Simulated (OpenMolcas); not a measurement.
# HO2 (SMILES [O]O): ROCCSD(T)/def2-TZVP

Aim: the vertical ionisation energy of HO2 at ROCCSD(T)/def2-TZVP, from 2 runs. 

The calculation is run with OpenMolcas 26.06.

### 1 The system as given

The species is HO2 (3 atoms), meant as a doublet with charge 0. SMILES: `[O]O`. The shape is that of a PBE0-D4/def2-TZVP optimisation.

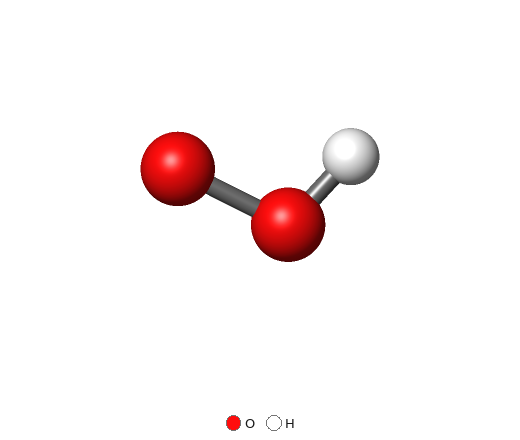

Viewed from a chosen angle; oxygen red, hydrogen white.

### 2 The energy at ROCCSD(T)/def2-TZVP

geom.xyz reads:

```xyz
3

O     -0.355150     0.941950    -0.088650
O     -0.244540    -0.359400    -0.172440
H      0.599690    -0.582550     0.261090
```

job.inp reads:

```
>>> EXPORT MOLCAS_PRINT=2

&gateway
 baslib
 $CurrDir
 coord
 geom.xyz
 basis
 def2-TZVP
 group
 NoSym

&seward

&scf
 uhf
 spin
 2
 prorbitals
 0

&rasscf
 fileorb
 $Project.UnaOrb
 spin
 2
 nactel
 1 0 0
 inactive
 8
 ras2
 1
 outorbitals
 Canonical
 orblisting
 Nothing

&motra
 jobiph
 frozen
 2

&ccsdt
 cct
 triples
 3
 iterations
 50
 extrapolation
 5 4
```

The basis set def2-TZVP is read from a file made from the Basis Set Exchange's data (not shown).

Started as:

```console
export MOLCAS_MEM=1860
pymolcas job.inp > job.log
```

Output:

```text
--- Start Module: gateway ---
[...]
--- Stop Module: gateway /rc=_RC_ALL_IS_WELL_ ---
[...]
      Basis functions           68
[...]
       Convergence after  17 Iterations
[...]
::    Total SCF energy                               -150.2435490199
[...]
      Total spin, S                                     0.5060808428
[...]
      Number of active orbitals                  1
[...]
      Spin quantum number                      0.5
[...]
      Active orbitals                            1
[...]
      Number of CSFs                             1
[...]
      Number of root(s) required                 1
[...]
      Convergence after  8 iterations
[...]
      printout of CI-coefficients larger than  0.05 for root  1
      energy=    -150.236650
      conf/sym  1     Coeff  Weight
             1  u   1.00000 1.00000
      Natural orbitals and occupation numbers for root  1
      sym 1:   1.000000
      ************************************************************************************************************************
      *                                                    Final results                                                     *
[...]
::    RASSCF root number  1 Total energy:   -150.23665021
[...]
      Total electronic charge=   17.000000
      Total            charge=   -0.000000
[...]
      Dipole Moment (debye):
      Origin of the operator (angstrom)=   -0.2724    0.2646   -0.1186
                   X=  1.6723E+00               Y= -8.4165E-01               Z=  8.1461E-01           Total=  2.0417E+00
      Quadrupole Moment (debye*angstrom):
[...]
--- Start Module: motra ---
[...]
      *** WARNING: Default frozen orbitals is overwritten by user input.
      *** Default values:   2
[...]
--- Stop Module: motra /rc=_RC_ALL_IS_WELL_ ---
--- Start Module: ccsdt ---
[...]
      Convergence after                    17  Iterations
      Total energy (diff) :    -150.69694109      -0.00000005
[...]
 METHOD                       : CCSD+T(CCSD)+<T3(1)WT1>+<T3(1)UT2> = CCSD(T)
[...]
       CCSD     =      -150.6969410899587
[...]
--- Stop Module: ccsdt /rc=_RC_ALL_IS_WELL_ ---
[...]
```

It took 14 s on 1 thread of Arm Neoverse V2, shared host; peak memory 0.41 GiB.

### 3 The singlet cation, same level

geom.xyz is that of step 2.

job.input reads:

```
* HO2 CCSD(T)

&gateway
  baslib
  $CurrDir
  coord
  geom.xyz
  basis
  def2-TZVP
  group
  NoSym

&seward

&scf
  charge
  1
  prorbitals
  0

&rasscf
  fileorb
  $Project.ScfOrb
  spin
  1
  nactel
  0 0 0
  inactive
  8
  ras2
  0
  outorbitals
  Canonical
  orblisting
  Nothing

&motra
  jobiph
  frozen
  2

&ccsdt
  cct
  triples
  2
  iterations
  50
  extrapolation
  5 4
```

The basis set def2-TZVP is read from a file made from the Basis Set Exchange's data (not shown).

Started as:

```console
export MOLCAS_MEM=1860
pymolcas job.input > job.log
```

Output:

```text
--- Start Module: gateway ---
[...]
--- Stop Module: gateway /rc=_RC_ALL_IS_WELL_ ---
[...]
      Basis functions           68
[...]
       Convergence after  17 Iterations
[...]
::    Total SCF energy                               -149.7759760208
[...]
      Total spin, S                                     0.0000000000
[...]
      Number of active orbitals                  0
[...]
      Spin quantum number                      0.0
[...]
      Active orbitals                            0
[...]
      Number of CSFs                             1
[...]
      Number of root(s) required                 1
[...]
      Convergence after  4 iterations
[...]
      Natural orbitals and occupation numbers for root  1
      ************************************************************************************************************************
      *                                                    Final results                                                     *
      ************************************************************************************************************************
[...]
::    RASSCF root number  1 Total energy:   -149.77597602
[...]
      Total electronic charge=   16.000000
      Total            charge=    1.000000
[...]
      Dipole Moment (debye):
      Origin of the operator (angstrom)=   -0.2724    0.2646   -0.1186
                   X=  1.9472E+00               Y= -9.0992E-01               Z=  9.5628E-01           Total=  2.3525E+00
      Center of Charge (angstrom)
[...]
--- Start Module: motra ---
[...]
      *** WARNING: Default frozen orbitals is overwritten by user input.
      *** Default values:   2
[...]
--- Stop Module: motra /rc=_RC_ALL_IS_WELL_ ---
--- Start Module: ccsdt ---
[...]
      Convergence after                    19  Iterations
      Total energy (diff) :    -150.25892153      -0.00000002
[...]
 METHOD                       : CCSD+T(CCSD)+<T3(1)WT1> = CCSD(T)
[...]
       CCSD     =      -150.2589215323539
[...]
--- Stop Module: ccsdt /rc=_RC_ALL_IS_WELL_ ---
[...]
```

It took 11 s on 1 thread of Arm Neoverse V2, shared host; peak memory 0.41 GiB.

### 4 Results

At ROCCSD(T)/def2-TZVP, 2 core orbitals frozen:

```
                                                   quantity          value
                                  doublet HO2: total energy  -150.71350 Eh
                                doublet HO2: (T) correction     -16.56 mEh
                               singlet cation: total energy  -150.28646 Eh
        singlet cation: HOMO energy (Hartree–Fock orbitals)      -25.83 eV
        singlet cation: LUMO energy (Hartree–Fock orbitals)      -10.56 eV
      singlet cation: HOMO–LUMO gap (Hartree–Fock orbitals)       15.27 eV
singlet cation: correlation energy (2 core orbitals frozen)     -510.5 mEh
                             singlet cation: (T) correction     -27.54 mEh
         vertical ionisation energy (to the singlet cation)      11.620 eV
```

**Reading.** Removing an electron at fixed nuclei costs 11.62 eV (1121 kJ/mol). Only the singlet of the ionised species was computed; a triplet could lie lower. Mulliken charges (singlet cation) of the mean-field density run from +0.10 on O2 to +0.48 on H3; they depend strongly on the basis. The triples (singlet cation) make up 5.4 % of the correlation energy.
